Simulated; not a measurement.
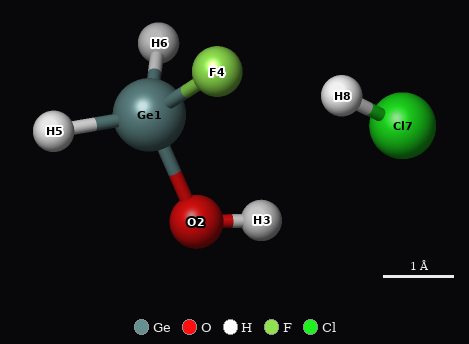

Fig. 1: The structure as given in the input (ball-and-stick view, seen at a tilt; atoms are numbered from 1 in the order of the input). Sticks mark near contacts. Bond lengths as drawn: Cl–H 1.29 Å, F–Ge 1.76 Å, Ge–H 1.52 Å, Ge–O 1.74 Å and H–O 0.96 Å.

## Nudged elastic band of GeH₄ClOF

System: GeH₄ClOF.
Method: RKS BHLYP-D4/def2-SVP.

One setting was made poor on purpose. It belongs to a series of runs on one base structure; here: band between the two ends. Figures and captions count atoms from 1; the log counts them from 0 in places.

### The program's output
```
Engine: dft, aarch64-unknown-linux-gnu
Functional definition: BHLYP
  parameter a = 0.5
  exchange = (1 - a)*b88_x + a*exact_x
  correlation = lyp_c
1013 factors; integrals over basis functions are off by at most 3.6e-4 eV
mean field evaluation 1: about -73849.9447 eV, gradient 5.1e1 eV
mean field evaluation 2: about -73847.7327 eV, gradient 6.3e1 eV
mean field evaluation 4: about -73854.1992 eV, gradient 1.9e0 eV
mean field evaluation 8: about -73854.2362 eV, gradient 8.9e-2 eV
mean field evaluation 16: about -73854.2362 eV, gradient 7.1e-5 eV
mean field -73854.23620300 eV, -2714.0931202609 hartree, gradient 7.1e-5 eV, S^2 0.000000; 0 other end points of the search recorded, 0 dependent functions left out
the calculation of the forces begins
reference -73854.23636157 eV, -2714.0931260884 hartree; 35, 35 occupied and 63, 63 virtual orbitals, 1013 factors
1012 factors; integrals over basis functions are off by at most 8.2e-4 eV
mean field evaluation 32: about -73854.5595 eV, gradient 7.6e-5 eV
mean field -73854.55948967 eV, -2714.1050008271 hartree, gradient 7.6e-5 eV, S^2 0.000000; 0 other end points of the search recorded, 0 dependent functions left out
[... from here on the field's lines of each further geometry are left out, up to the last ...]
NEB iter   1: max|band force component| = 3.732e1 eV/Å  barrier→ = 8.0491 eV  barrier← = 8.3832 eV  Δτ_max = 0.2000 Å  (132 SCF iters)
NEB iter   2: max|band force component| = 8.426e0 eV/Å  barrier→ = 1.3696 eV  barrier← = 1.7038 eV  Δτ_max = 0.1677 Å  (97 SCF iters)
NEB iter   3: max|band force component| = 4.398e0 eV/Å  barrier→ = 1.1662 eV  barrier← = 1.5003 eV  Δτ_max = 0.1948 Å  (90 SCF iters)
NEB iter   4: max|band force component| = 9.978e-1 eV/Å  barrier→ = 1.1064 eV  barrier← = 1.4405 eV  Δτ_max = 0.1997 Å  (90 SCF iters)
NEB iter   5: max|band force component| = 3.516e-1 eV/Å  barrier→ = 1.0505 eV  barrier← = 1.3846 eV  Δτ_max = 0.0458 Å  (92 SCF iters)
NEB iter   6: max|band force component| = 1.891e-1 eV/Å  barrier→ = 1.0353 eV  barrier← = 1.3694 eV  Δτ_max = 0.1095 Å  (96 SCF iters)
NEB iter   7: max|band force component| = 2.219e-1 eV/Å  barrier→ = 1.0299 eV  barrier← = 1.3641 eV  Δτ_max = 0.0550 Å  (94 SCF iters)
NEB iter   8: max|band force component| = 2.269e-1 eV/Å  barrier→ = 1.0234 eV  barrier← = 1.3575 eV  Δτ_max = 0.0276 Å  (91 SCF iters)
NEB iter   9: max|band force component| = 1.147e-1 eV/Å  barrier→ = 1.0158 eV  barrier← = 1.3499 eV  Δτ_max = 0.0276 Å  (97 SCF iters)
NEB iter  10: max|band force component| = 1.001e-1 eV/Å  barrier→ = 1.0100 eV  barrier← = 1.3441 eV  Δτ_max = 0.0276 Å  (97 SCF iters)
NEB iter  11: max|band force component| = 7.642e-2 eV/Å  barrier→ = 1.0046 eV  barrier← = 1.3387 eV  Δτ_max = 0.0276 Å  (97 SCF iters)
NEB iter  12: max|band force component| = 1.028e-1 eV/Å  barrier→ = 0.9990 eV  barrier← = 1.3332 eV  Δτ_max = 0.0138 Å  (95 SCF iters)
NEB iter  13: max|band force component| = 8.446e-2 eV/Å  barrier→ = 0.9962 eV  barrier← = 1.3303 eV  Δτ_max = 0.0138 Å  (91 SCF iters)
NEB iter  14: max|band force component| = 6.382e-2 eV/Å  barrier→ = 0.9936 eV  barrier← = 1.3278 eV  Δτ_max = 0.0138 Å  (98 SCF iters)
NEB iter  15: max|band force component| = 4.143e-2 eV/Å  barrier→ = 0.9914 eV  barrier← = 1.3255 eV  Δτ_max = 0.0276 Å  (90 SCF iters)
NEB iter  16: max|band force component| = 5.479e-2 eV/Å  barrier→ = 0.9878 eV  barrier← = 1.3220 eV  Δτ_max = 0.0138 Å  (96 SCF iters)
NEB iter  17: max|band force component| = 5.844e-2 eV/Å  barrier→ = 0.9848 eV  barrier← = 1.3190 eV  Δτ_max = 0.0069 Å  (90 SCF iters)
NEB iter  18: max|band force component| = 4.603e-2 eV/Å  barrier→ = 0.9841 eV  barrier← = 1.3183 eV  Δτ_max = 0.0069 Å  (73 SCF iters)
NEB iter  19: max|band force component| = 4.417e-2 eV/Å  barrier→ = 0.9837 eV  barrier← = 1.3179 eV  Δτ_max = 0.0138 Å  (74 SCF iters)
NEB iter  20: max|band force component| = 3.560e-2 eV/Å  barrier→ = 0.9838 eV  barrier← = 1.3180 eV  Δτ_max = 0.0275 Å  (99 SCF iters)
NEB iter  21: max|band force component| = 6.738e-2 eV/Å  barrier→ = 0.9868 eV  barrier← = 1.3209 eV  Δτ_max = 0.0137 Å  (96 SCF iters)
NEB iter  22: max|band force component| = 6.853e-2 eV/Å  barrier→ = 0.9893 eV  barrier← = 1.3234 eV  Δτ_max = 0.0138 Å  (91 SCF iters)
NEB iter  23: max|band force component| = 5.400e-2 eV/Å  barrier→ = 0.9916 eV  barrier← = 1.3257 eV  Δτ_max = 0.0138 Å  (92 SCF iters)
NEB iter  24: max|band force component| = 4.274e-2 eV/Å  barrier→ = 0.9928 eV  barrier← = 1.3269 eV  Δτ_max = 0.0138 Å  (91 SCF iters)
NEB iter  25: max|band force component| = 5.133e-2 eV/Å  barrier→ = 0.9940 eV  barrier← = 1.3281 eV  Δτ_max = 0.0069 Å  (99 SCF iters)
NEB iter  26: max|band force component| = 3.334e-2 eV/Å  barrier→ = 0.9934 eV  barrier← = 1.3276 eV  Δτ_max = 0.0069 Å  (73 SCF iters)
NEB iter  27: max|band force component| = 3.333e-2 eV/Å  barrier→ = 0.9932 eV  barrier← = 1.3273 eV  Δτ_max = 0.0034 Å  (73 SCF iters)
the calculation of the forces begins
reference -73854.15552387 eV, -2714.0901553578 hartree; 35, 35 occupied and 63, 63 virtual orbitals, 1012 factors
1015 factors; integrals over basis functions are off by at most 1.0e-3 eV
mean field evaluation 672: about -73853.2235 eV, gradient 1.3e-3 eV
mean field -73853.22345327 eV, -2714.0559023947 hartree, gradient 2.5e-5 eV, S^2 0.000000; 1 other end points of the search recorded, 0 dependent functions left out
the calculation of the forces begins
reference -73853.22360423 eV, -2714.0559079426 hartree; 35, 35 occupied and 63, 63 virtual orbitals, 1015 factors
NEB iter  28: max|band force component| = 2.685e-2 eV/Å  barrier→ = 0.9932 eV  barrier← = 1.3273 eV  Δτ_max = 0.0000 Å  (152 SCF iters)
```

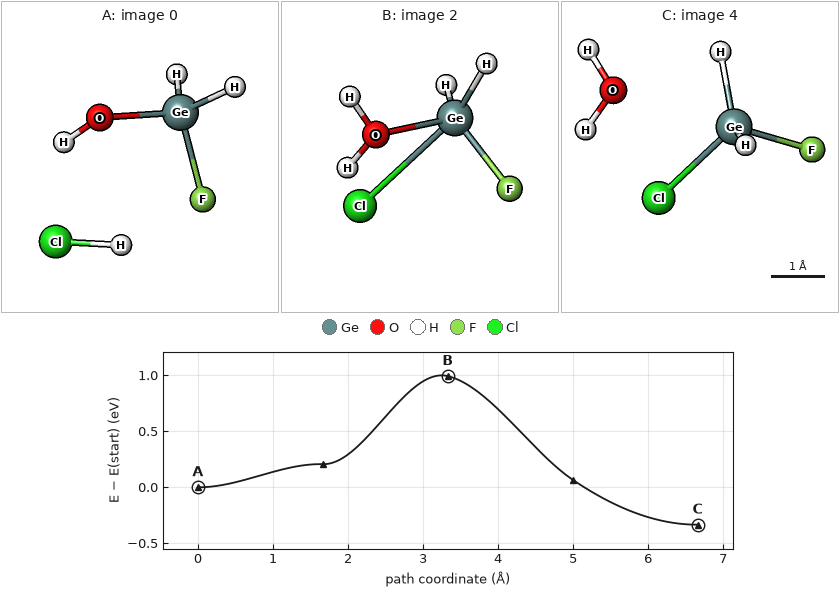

Fig. 2: Images of the last band (counted from 0; ball-and-stick, seen at a tilt) above the energy along the path; the line is a cubic interpolation that uses the forces. The highest image is number 2, 0.993 eV above the start and 1.327 eV above the end; the end lies 0.334 eV below the start. The path is 6.66 Å long. The band converged in 28 iterations.

```
Total energy: -73853.42335782 eV, -2714.0632487514 hartree
Atom 0 at     0.054905    -0.151358    -0.060511 Å, force     0.034009    -0.041364    -0.022974 eV/Å
Atom 1 at     0.014544    -0.137498     1.882222 Å, force    -0.020632     0.002225     0.063070 eV/Å
Atom 2 at    -0.802645    -0.013627     2.369962 Å, force    -0.017734     0.018560     0.049249 eV/Å
Atom 3 at     1.606808     0.419356    -0.496748 Å, force     0.017701    -0.006532    -0.061877 eV/Å
Atom 4 at    -0.799879     1.129600    -0.121913 Å, force     0.051149    -0.053055     0.040588 eV/Å
Atom 5 at    -0.596695    -1.240168    -0.885543 Å, force     0.015735    -0.020419    -0.006684 eV/Å
Atom 6 at     1.250709    -2.294717     0.994492 Å, force    -0.006494     0.077576    -0.092716 eV/Å
Atom 7 at     0.495553    -1.043090     2.032538 Å, force    -0.073736     0.023011     0.031343 eV/Å
Dipole moment:    -1.081580     0.501337     0.339261 e Å
this run last wrote the band of iteration 28 to [file]
```

### The last band as extended XYZ (Å, eV, eV/Å)
```
8
Properties=species:S:1:pos:R:3:forces:R:3 image=0 energy=-73854.41637
Ge   -0.3732    0.2226    0.0154    0.0067   0.0064  -0.0140
O    -0.7956    0.1835    1.7048    0.0033  -0.0113   0.0097
H    -0.5153   -0.6096    2.1650   -0.0026   0.0051   0.0034
F     1.3569   -0.0714   -0.0527   -0.0052   0.0030  -0.0004
H    -0.6020    1.6350   -0.4873    0.0017   0.0011   0.0011
H    -0.9808   -0.9118   -0.7972   -0.0028  -0.0049  -0.0016
Cl    1.3631   -2.3382    2.0009   -0.0016   0.0018   0.0000
H     1.7703   -1.4417    1.1656    0.0004  -0.0011   0.0017
8
Properties=species:S:1:pos:R:3:forces:R:3 image=1 energy=-73854.20976
Ge   -0.2459    0.2369   -0.1068    0.0053  -0.0056  -0.0027
O    -0.0779   -0.1252    1.6180    0.0062  -0.0028   0.0034
H    -0.8817   -0.2425    2.1212    0.0006   0.0060   0.0049
F     1.3939    0.3322   -0.6022    0.0023   0.0044  -0.0045
H    -0.8755    1.6096   -0.3068   -0.0005  -0.0073   0.0069
H    -0.9011   -0.9187   -0.8487    0.0025  -0.0032  -0.0026
Cl    1.6953   -2.6895    1.9009    0.0010   0.0016  -0.0082
H     1.1160   -1.5343    1.9388   -0.0175   0.0069   0.0028
8
Properties=species:S:1:pos:R:3:forces:R:3 image=2 energy=-73853.42321
Ge    0.0549   -0.1514   -0.0605    0.0340  -0.0414  -0.0230
O     0.0145   -0.1375    1.8822   -0.0206   0.0022   0.0631
H    -0.8026   -0.0136    2.3700   -0.0177   0.0186   0.0492
F     1.6068    0.4194   -0.4967    0.0177  -0.0065  -0.0619
H    -0.7999    1.1296   -0.1219    0.0511  -0.0531   0.0406
H    -0.5967   -1.2402   -0.8855    0.0157  -0.0204  -0.0067
Cl    1.2507   -2.2947    0.9945   -0.0065   0.0776  -0.0927
H     0.4956   -1.0431    2.0325   -0.0737   0.0230   0.0313
8
Properties=species:S:1:pos:R:3:forces:R:3 image=3 energy=-73854.34873
Ge    0.3058   -0.3069   -0.3302    0.1185  -0.0488  -0.1135
O    -0.3394   -0.2163    2.2283   -0.1392  -0.0204   0.1551
H    -1.0700   -0.1647    2.8359   -0.1130  -0.0580   0.1661
F     1.5132    0.2466   -1.4372   -0.0264  -0.0769  -0.3163
H    -0.2681    1.0033    0.1605    0.2197  -0.0310   0.1054
H    -0.6958   -1.2201   -1.0213   -0.0267   0.0247  -0.0879
Cl    1.5432   -1.7440    0.7698    0.0846   0.1852  -0.0835
H     0.2344   -0.9295    2.5086   -0.1174   0.0252   0.1746
8
Properties=species:S:1:pos:R:3:forces:R:3 image=4 energy=-73854.75051
Ge    0.4240   -0.2111   -0.2778   -0.0056   0.0099   0.0023
O    -0.5952   -0.2718    2.2389   -0.0031  -0.0017   0.0033
H    -1.3051   -0.8852    2.4235    0.0118   0.0035  -0.0019
F     1.0590   -0.1391   -1.8896    0.0031  -0.0023  -0.0042
H     0.4781    1.2141    0.2251    0.0009  -0.0023   0.0002
H    -0.8890   -0.9515   -0.4280   -0.0048  -0.0022   0.0000
Cl    1.8772   -1.4403    0.7536    0.0049  -0.0021   0.0041
H     0.1742   -0.6466    2.6687   -0.0072  -0.0029  -0.0038
```

This output came from the following input.

### Input
```yaml
crystal:
  periodic: [false, false, false]
  atoms:
    - { symbol: Ge, position_ang: [-0.373176, 0.222622, 0.015412] }
    - { symbol: O, position_ang: [-0.795611, 0.18353, 1.70485] }
    - { symbol: H, position_ang: [-0.515327, -0.609558, 2.164988] }
    - { symbol: F, position_ang: [1.356852, -0.071442, -0.052739] }
    - { symbol: H, position_ang: [-0.601973, 1.634988, -0.487337] }
    - { symbol: H, position_ang: [-0.980814, -0.911774, -0.797198] }
    - { symbol: Cl, position_ang: [1.363093, -2.338158, 2.000882] }
    - { symbol: H, position_ang: [1.770256, -1.44171, 1.165641] }
basis:
  gaussian: { orbitals: def2-SVP }
hamiltonian:
  xc: { name: BHLYP }
  dispersion: d4
neb:
  order_check: false
  images: 3
  f_tol: 0.03
  max_iterations: 60
  climbing: false
  final_atoms:
    - { symbol: Ge, position_ang: [0.42403932, -0.21108071, -0.27781806] }
    - { symbol: O, position_ang: [-0.59518539, -0.2717933, 2.23889638] }
    - { symbol: H, position_ang: [-1.30505061, -0.88523089, 2.42352439] }
    - { symbol: F, position_ang: [1.05902455, -0.13911949, -1.88960098] }
    - { symbol: H, position_ang: [0.47808593, 1.2140698, 0.2251442] }
    - { symbol: H, position_ang: [-0.88898879, -0.9514771, -0.42796758] }
    - { symbol: Cl, position_ang: [1.87718238, -1.44027767, 0.75359814] }
    - { symbol: H, position_ang: [0.17419261, -0.64659264, 2.66872251] }
  initial_path:
    images:
      - { positions_ang: [[-0.373176, 0.222622, 0.015412], [-0.795611, 0.18353, 1.70485], [-0.515327, -0.609558, 2.164988], [1.356852, -0.071442, -0.052739], [-0.601973, 1.634988, -0.487337], [-0.980814, -0.911774, -0.797198], [1.363093, -2.338158, 2.000882], [1.770256, -1.44171, 1.165641]] }
      - { positions_ang: [[-0.16747176, 0.12819564, 0.01443142], [-0.43765318, 0.05747804, 1.91627138], [-0.76034095, -0.4884165, 2.28230423], [1.50396756, -0.0041529, -0.2544144], [-0.63458743, 1.47795625, -0.48426642], [-0.8187226, -1.05874869, -0.7000553], [1.33936153, -2.16787813, 1.39200792], [1.19874684, -1.27593572, 1.54822017]] }
      - { positions_ang: [[0.03823248, 0.03376929, 0.01345084], [-0.07969535, -0.06857392, 2.12769276], [-1.00535491, -0.367275, 2.39962046], [1.65108311, 0.06313621, -0.4560898], [-0.66720186, 1.3209245, -0.48119584], [-0.6566312, -1.20572337, -0.6029126], [1.31563005, -1.99759825, 0.78313383], [0.62723767, -1.11016145, 1.93079934]] }
      - { positions_ang: [[0.2311359, -0.08865571, -0.13218361], [-0.33744037, -0.17018361, 2.18329457], [-1.15520276, -0.62625294, 2.41157243], [1.35505383, -0.03799164, -1.17284539], [-0.09455797, 1.26749715, -0.12802582], [-0.77280999, -1.07860024, -0.51544009], [1.59640621, -1.71893796, 0.76836599], [0.40071514, -0.87837705, 2.29976093]] }
      - { positions_ang: [[0.42403932, -0.21108071, -0.27781806], [-0.59518539, -0.2717933, 2.23889638], [-1.30505061, -0.88523089, 2.42352439], [1.05902455, -0.13911949, -1.88960098], [0.47808593, 1.2140698, 0.2251442], [-0.88898879, -0.9514771, -0.42796758], [1.87718238, -1.44027767, 0.75359814], [0.17419261, -0.64659264, 2.66872251]] }
```

Run as:
```bash
dft run input.yaml --threads 2 --pin off --max-ram 3072MiB --backend cpu --events-out ev --progress --plain --runs-dir out
```

### Key numbers

- outcome: converged
- highest image above the start: 0.993 eV
- highest image above the end: 1.327 eV
- hardware: 2 threads of Arm Neoverse V2, 24 GiB of memory available, shared host
- wall time: 3.1 min (CPU time 6 min)
- peak memory: 0.22 GiB

### Notes

A deliberately poor setting: few images. Whether the highest image is a saddle point, and of what order, was not checked.
